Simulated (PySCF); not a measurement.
Run report: Th⁶⁰⁺, atomic calculation

Th⁶⁰⁺, configuration 1s2 2s2 2p6 3s2 3p6 3d10 4s2, multiplicity 1. Computed at this level: unrestricted LDA, even-tempered 17s11p7d4f4g, non-relativistic, point nucleus (PySCF).

## Input
```python
from pyscf import gto, scf, dft, mp, cc
mol = gto.M(atom="Th 0 0 0", charge=60, spin=0, symmetry="D2h",
            basis=gto.etbs([(0, 17, 9.5, 2.5), (1, 11, 12, 2.5), (2, 7, 22, 2.5), (3, 4, 54, 2.7), (4, 4, 82, 2.7)]))
mf = dft.UKS(mol, xc="LDA,VWN")
mf.irrep_nelec = {'Ag': (6, 6), 'B1g': (1, 1), 'B2g': (1, 1), 'B3g': (1, 1), 'B1u': (2, 2), 'B2u': (2, 2), 'B3u': (2, 2)}
mf.kernel()
```

The script is an equivalent of what the driver set up; the driver started from orbitals of its own, so the log can be shorter than this script's would be, and it computed the properties (radii, ⟨L²⟩, response) afterwards. It held the occupations shell by shell, which the script's counts by irreducible representation don't always enforce.

## The program's output (extracts)
```
damping factor = 0
level_shift factor = 0
DIIS = <class 'pyscf.scf.diis.CDIIS'>
diis_start_cycle = 1
diis_space = 10
diis_damp = 0
SCF conv_tol = 1e-09
SCF conv_tol_grad = None
number electrons alpha = 15  beta = 15
XC functionals = LDA,VWN
    P. A. M. Dirac.,  Math. Proc. Cambridge Philos. Soc. 26, 376 (1930)
    F. Bloch.,  Z. Phys. 57, 545 (1929)
    S. H. Vosko, L. Wilk, and M. Nusair.,  Can. J. Phys. 58, 1200 (1980)
cycle= 1 E= -21362.5822471665  delta_E= -0.0217  |g|= 0.0664  |ddm|= 0.0733
cycle= 2 E= -21362.5822597007  delta_E= -1.25e-05  |g|= 0.00885  |ddm|= 0.00377
cycle= 3 E= -21362.5822600076  delta_E= -3.07e-07  |g|= 0.000302  |ddm|= 0.000406
cycle= 4 E= -21362.582260008  delta_E= -3.64e-10  |g|= 4.65e-07  |ddm|= 1.17e-05
converged SCF energy = -21362.582260008  <S^2> = -1.0658141e-14  2S+1 = 1
```

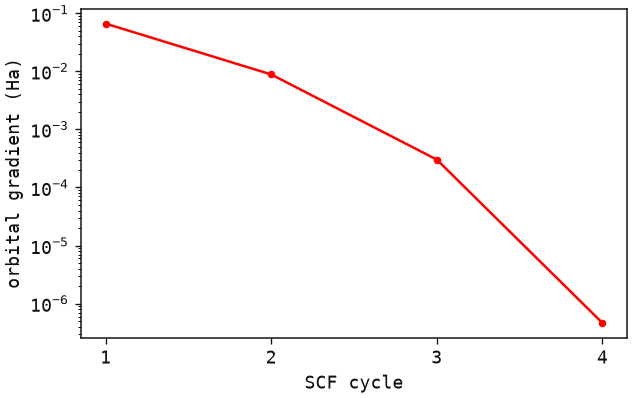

**Figure 1.** Convergence: orbital gradient against the SCF cycle. The residual falls at every step. It goes from 0.066 to 4.7×10⁻⁷ in 4 steps.

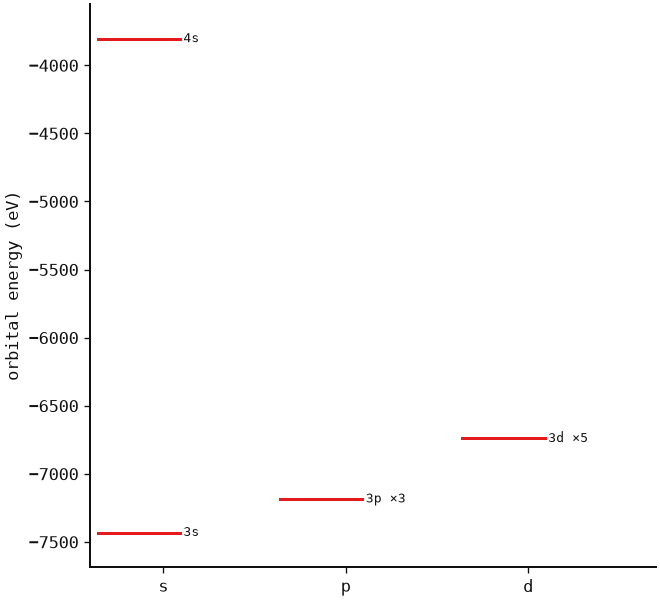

**Figure 2.** Orbital energies of the mean field, from the top down to −7433 eV, by angular momentum; ×n counts the orbitals under one label. The highest filled orbital is 4s at −3806 eV, the lowest empty one p at −3701 eV.

## Key numbers

- outcome: converged
- total energy: −21362.5823 hartree
- kinetic energy: 21351.3357 hartree
- SCF iterations: 4
- hardware: 1 CPU thread, shared host
- CPU time: 1.2 s (integrals apart)

## Remarks

Relativity is left out, which matters for an atom this heavy.
